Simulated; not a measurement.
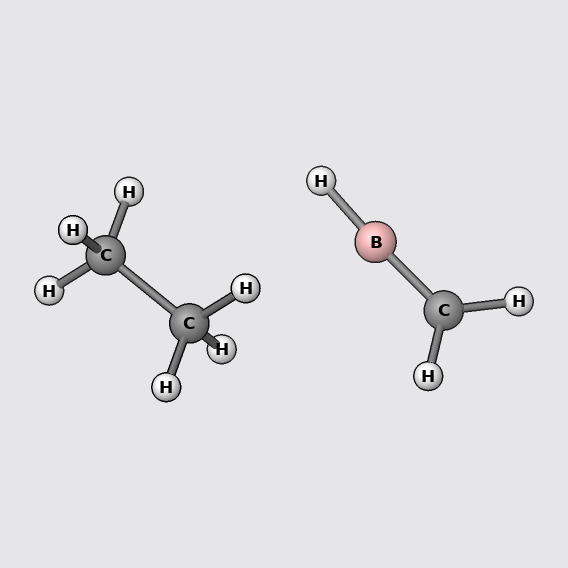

Rendered structure (ball-and-stick style). Every bond is drawn as one stick, whatever its order.

The computed structure is the end point of a PBE0-D4/def2-TZVP optimisation.

What does the picture show?

The species is C₃H₉B. Judged by distances it falls into 2 fragments: CH3B, C2H6. The point group is Cs. Coordination: 1 B linear; 2 C tetrahedral; 1 C trigonal planar.

Run time: the PBE0-D4/def2-TZVP run behind this (13 atoms in its input) took 2.7 min on 4 threads of Intel Xeon at 2.5 GHz. The host was shared, and the program was a development build.
